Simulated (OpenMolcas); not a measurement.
## Run report: SiCl, geometry relaxation (part 1 of 4)

The run: geometry relaxation of SiCl, multiplicity 2, SMILES [Si]Cl. Method and program: CASSCF/ANO-RCC-VDZ, DKH2 (OpenMolcas 26.06).

The geometry comes from this level: PBE0-D4/def2-TZVP.

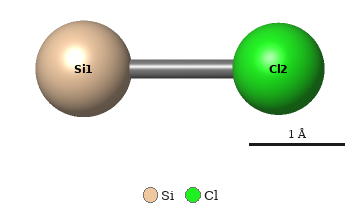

Fig. 1: The starting structure (ball-and-stick view, seen on its broad side; atoms are numbered from 1 in the order of the input).

The input
```
>>> EXPORT MOLCAS_PRINT=2
&GATEWAY
Coord
2
angstrom
Si       0.881810      -0.293660       0.452120
Cl      -0.881810       0.293660      -0.452120
Basis
ANO-RCC-VDZ
Group
NoSym
>>> COPY $CurrDir/step2.RasOrb $Project.RasOrb
>>> EXPORT MOLCAS_MAXITER=40
>>> Do While
&SEWARD
&RASSCF
FileOrb
$Project.RasOrb
Spin
2
Nactel
11 0 0
Inactive
10
Ras2
8
OrbListing
Nothing
&SLAPAF
>>> EndDo
```

Machine: 1 thread of AMD EPYC (Zen 3), 128 GiB of memory available, shared host.

Launch command:
```bash
export MOLCAS_MEM=1860
pymolcas step13.input > step13.log
```

The program's output
```
--- Start Module: gateway ---

                                              &GATEWAY

                       available to each process: 1.9 GB of memory, 1 thread

++    Symmetry information:
      ---------------------

                    Character Table for C1

                             E
                    a        1  x, y, xy, Rz, z, xz, Ry, yz, Rx, I
--

++    Basis set information:
      ----------------------

      Basis set label: SI.ANO-RCC...4S3P.

      Electronic valence basis set:
      ------------------
      Associated Effective Charge  14.000000 au
      Associated Actual Charge     14.000000 au
      Nuclear Model: Point charge

      Shell  nPrim  nBasis  Cartesian Spherical Contaminant
         s      17       4        X
         p      12       3        X

      Basis set label: CL.ANO-RCC...4S3P.

      Electronic valence basis set:
      ------------------
      Associated Effective Charge  17.000000 au
      Associated Actual Charge     17.000000 au
      Nuclear Model: Point charge

      Shell  nPrim  nBasis  Cartesian Spherical Contaminant
         s      17       4        X
         p      12       3        X
--

++    Molecular structure info:
      -------------------------

                    ************************************************
                    **** Cartesian Coordinates / bohr, angstrom ****
                    ************************************************

     Center  Label                x              y              z                     x              y              z
        1      SI1              1.666379      -0.554937       0.854383              0.881810      -0.293660       0.452120
        2      CL2             -1.666379       0.554937      -0.854383             -0.881810       0.293660      -0.452120
--

            Nuclear Potential Energy             60.92761398 au

--- Stop Module: gateway /rc=_RC_ALL_IS_WELL_ ---

>>> COPY step2.RasOrb step13.RasOrb

>>> EXPORT MOLCAS_MAXITER = 40

--- Start Module: seward ---

                                              &SEWARD

                       available to each process: 1.9 GB of memory, 1 thread

               SEWARD will generate:
                  Multipole Moment integrals up to order  2
                  Kinetic Energy integrals
                  Nuclear Attraction integrals (point charge)
                  One-Electron Hamiltonian integrals
                  Velocity integrals
                  Relativistic Douglas-Kroll-Hess integrals:
                    - Parametrization         : EXP
                    - DKH order of Hamiltonian: 2
                    - DKH order of Properties : 0
                         - multipole moment operators
                         - electric potential operators
                         - contact operators
                  Orbital angular momentum around ( -0.1851   0.0616  -0.0949 )
                  Velocity quadrupole around ( -0.1851   0.0616  -0.0949 )
                  Atomic mean-field integrals
                  Two-Electron Repulsion integrals

                   Integrals are discarded if absolute value <: 1.00E-14
                   Integral cutoff threshold is set to       <: 1.00E-16

            Nuclear Potential Energy             60.92761398 au

      Basis set specifications :
      Symmetry species         a
      Basis functions           26

--- Stop Module: seward /rc=_RC_ALL_IS_WELL_ ---
--- Module seward spent 1 second ---

--- Start Module: rasscf ---

                                              &RASSCF

                       available to each process: 1.9 GB of memory, 1 thread

      Header of the ONEINT file:
      --------------------------

      OrdInt status: non-squared

      Cartesian coordinates in angstrom:
      -----------------------------------------------------
      No.  Label        X            Y            Z
      -----------------------------------------------------
       1   SI1        0.88181000  -0.29366000   0.45212000
       2   CL2       -0.88181000   0.29366000  -0.45212000
      -----------------------------------------------------
      Nuclear repulsion energy =   60.92761398

++    Wave function specifications:
      -----------------------------

      Number of closed shell electrons          20
      Number of electrons in active shells      11
      Max number of holes in RAS1 space          0
      Max nr of electrons in RAS3 space          0
      Number of inactive orbitals               10
      Number of active orbitals                  8
      Number of secondary orbitals               8
      Spin quantum number                      0.5
      State symmetry                             1
--

++    Orbital specifications:
      -----------------------

      Symmetry species                           1
                                                 a
      Frozen orbitals                            0
      Inactive orbitals                         10
      Active orbitals                            8
      RAS1 orbitals                              0
      RAS2 orbitals                              8
      RAS3 orbitals                              0
      Secondary orbitals                         8
      Deleted orbitals                           0
      Number of basis functions                 26
--

++    CI expansion specifications:
      ----------------------------

      Number of CSFs                          1008
      Number of determinants                  1568
      Number of root(s) required                 1
      Root chosen for geometry opt.              1
      CI root used                               1

      highest root included in the CI            1
      max. size of the explicit Hamiltonian    200
--

++    Optimization specifications:
      ----------------------------

      RASSCF algorithm: Conventional
      Maximum number of macro iterations       200
      Maximum number of SX iterations          100
      Threshold for RASSCF energy            1.000E-08
      Threshold for max MO rotation          1.000E-01
      Threshold for max BLB element          1.000E-04
      Level shift parameter                  5.000E-01
      Make Quasi-Newton update
--

      The MO-coefficients are taken from the file:
      step13.RasOrb
      Title: RASSCF average (pseudo-natural) orbitals

      Total molecular charge    0.00

      ************************************************************************************************************************
      *                                            Wave function control section                                             *
      ************************************************************************************************************************

                                         RASSCF iterations: Energy and convergence statistics
                                         ----------------------------------------------------

          iter iter root      energy       change     param      element    value   shift minimum  type update hh:mm:ss
 Nr of preliminary CI iterations:   4
        1   1   17    1  -750.44003873    0.00E+00  -2.06E-01*  17  25 1 -1.70E-02*  0.14   0.00    SX    NO    0:00:00
        2   3    9    1  -750.44627434   -6.24E-03*  7.76E-02   17  20 1  5.11E-03*  0.14   0.00    SX    NO    0:00:00
        3   3    9    1  -750.44739125   -1.12E-03* -3.20E-02   17  20 1  2.66E-03*  0.14   0.00    SX    NO    0:00:00
        4   3    8    1  -750.44763555   -2.44E-04* -1.35E-02   17  20 1  1.31E-03*  0.14   0.00    SX    NO    0:00:00
        5   3    8    1  -750.44769519   -5.96E-05* -1.35E-02   17  20 1  6.28E-04*  0.14   2.05    LS   YES    0:00:00
        6   4    7    1  -750.44771612   -2.09E-05*  2.47E-03   14  20 1 -1.68E-04*  0.14   1.05    QN   YES    0:00:00
        7   3    7    1  -750.44771765   -1.54E-06*  2.78E-03   13  24 1  1.22E-04*  0.14   2.14    LS   YES    0:00:00
        8   5    6    1  -750.44771827   -6.21E-07*  7.15E-04   12  22 1  1.46E-04*  0.14   1.03    QN   YES    0:00:00
        9   3    5    1  -750.44771843   -1.53E-07*  2.71E-04   15  19 1 -5.12E-05   0.14   1.38    QN   YES    0:00:00
       10   3    5    1  -750.44771845   -2.16E-08* -6.44E-05   12  19 1 -1.13E-05   0.14   1.11    QN   YES    0:00:00
       11   1    4    1  -750.44771845   -7.89E-10  -2.99E-05   12  22 1 -5.31E-06   0.14   1.02    QN   YES    0:00:00
      Convergence after 11 iterations
       12   1    4    1  -750.44771845   -1.13E-10  -2.99E-05   15  22 1  1.41E-06   0.14   1.02    QN   YES    0:00:00

      ************************************************************************************************************************
                                                      Wave function printout:
                       occupation of active orbitals, and spin coupling of open shells (u,d: Spin up or down)
      ************************************************************************************************************************

      Note: transformation to natural orbitals
      has been made, which may change the order of the CSFs.

      printout of CI-coefficients larger than  0.05 for root  1
      energy=    -750.447718
      conf/sym  11111111     Coeff  Weight
             3  222220u0   0.97928 0.95899
             5  222202u0  -0.10627 0.01129
            20  222200u2   0.06973 0.00486
            93  2u22d2u0   0.05561 0.00309
           315  202220u2   0.05481 0.00300

      Natural orbitals and occupation numbers for root  1
      sym 1:   1.999599   1.981153   1.984081   1.995334   1.957582   0.046204   1.004445   0.031603

      ************************************************************************************************************************
      *                                                    Final results                                                     *
      ************************************************************************************************************************

++    Final optimization conditions:
      ------------------------------

      Average CI energy                            -750.44771845
      RASSCF energy for state  1                   -750.44771845
      Super-CI energy                                -0.00000000
      RASSCF energy change                            0.00000000
      Max change in MO coefficients               2.792E-05
      Max non-diagonal density matrix element    -2.994E-05
      Maximum BLB matrix element                  1.411E-06
      (orbital pair  15,  22 in symmetry   1)
      Norm of electronic gradient            3.019E-06
--

      Final state energy(ies):
      ------------------------

::    RASSCF root number  1 Total energy:   -750.44771845
      Von Neumann Entropy (Root   1) =  0.77803

      Mulliken population analysis for root number:  1
      -----------------------------------------------

++    Molecular charges:
      ------------------

      Mulliken charges per centre
      ---------------------------

                SI1     CL2
      Total   13.6762 17.3238

      N-E      0.3238 -0.3238

      Total electronic charge=   31.000000

      Total            charge=   -0.000000
--

      Expectation values of various properties for root number:  1
      -----------------------------------------------------------

++    Molecular properties:
      ---------------------

      Charge (e):
                      =   -0.0000
      Dipole Moment (debye):
      Origin of the operator (angstrom)=   -0.0980    0.0326   -0.0502
                   X=  1.4713E+00               Y= -4.8998E-01               Z=  7.5438E-01           Total=  1.7245E+00
      Quadrupole Moment (debye*angstrom):
      Origin of the operator (angstrom)=   -0.0980    0.0326   -0.0502
                  XX= -2.8485E+01              XY=  6.1376E-01              XZ= -1.6832E-02              YY= -2.4685E+01
                  YZ=  1.4091E+00              ZZ= -2.7750E+01
      In traceless form (debye*angstrom)
                  XX= -2.2672E+00              XY=  9.2064E-01              XZ= -2.5248E-02              YY=  3.4319E+00
                  YZ=  2.1136E+00              ZZ= -1.1647E+00
--

      Mulliken spin population analysis for root number:  1
      ---------------------------------------------------

++    Molecular charges:
      ------------------

      Mulliken spin population per centre
      ---------------------------

                SI1     CL2
      Total    0.9875  0.0125

      Total electronic spin=    1.000000
--

      LoProp population analysis for root number:  1
      -----------------------------------------------

++    LoProp analysis:
      ----------------

++    Static properties:
      ------------------

      LoProp Charges per center

                   SI1      CL2
      Nuclear     14.0000  17.0000
      Electronic -13.8016 -17.1984

      Total        0.1984  -0.1984
--

      Natural Bond Order analysis for root number:  1

++    Natural Bond Order analysis
      ---------------------------
      Based on LoProp computed density
      -------------------------------------------------------------------------------------
      Atom A       Atom B       Bond Order
      -------------------------------------------------------------------------------------
      NBO located      0.986 non-bonded electrons on atom SI1
      NBO located      0.998 non-bonded electrons on atom SI1
      NBO located      0.998 non-bonded electrons on atom SI1
      NBO located      1.000 non-bonded electrons on atom SI1
      NBO located      1.000 non-bonded electrons on atom SI1
      NBO located      1.000 non-bonded electrons on atom SI1
      NBO located      0.956 non-bonded electrons on atom CL2
      NBO located      0.982 non-bonded electrons on atom CL2
      NBO located      0.999 non-bonded electrons on atom CL2
      NBO located      1.000 non-bonded electrons on atom CL2
      NBO located      1.000 non-bonded electrons on atom CL2
      NBO located      1.000 non-bonded electrons on atom CL2
      NBO located      1.000 non-bonded electrons on atom CL2
      The remaining    2.509 electrons are to be considered as diffuse
--

--

      Average orbitals are written to the RASORB file
      Natural orbitals for root   1 are written to the RASORB.1 file
      Spin density orbitals for root   1 are written to the SPDORB.1 file

--- Stop Module: rasscf /rc=_RC_ALL_IS_WELL_ ---
--- Module rasscf spent 1 second ---

--- Start Module: slapaf ---

                                              &SLAPAF

                       available to each process: 1.9 GB of memory, 1 thread
```

The OpenMolcas run behind this (2 atoms in its input) took 22 s of wall time on one thread of AMD EPYC 7R43 (Zen 3). The machine was shared with other jobs.
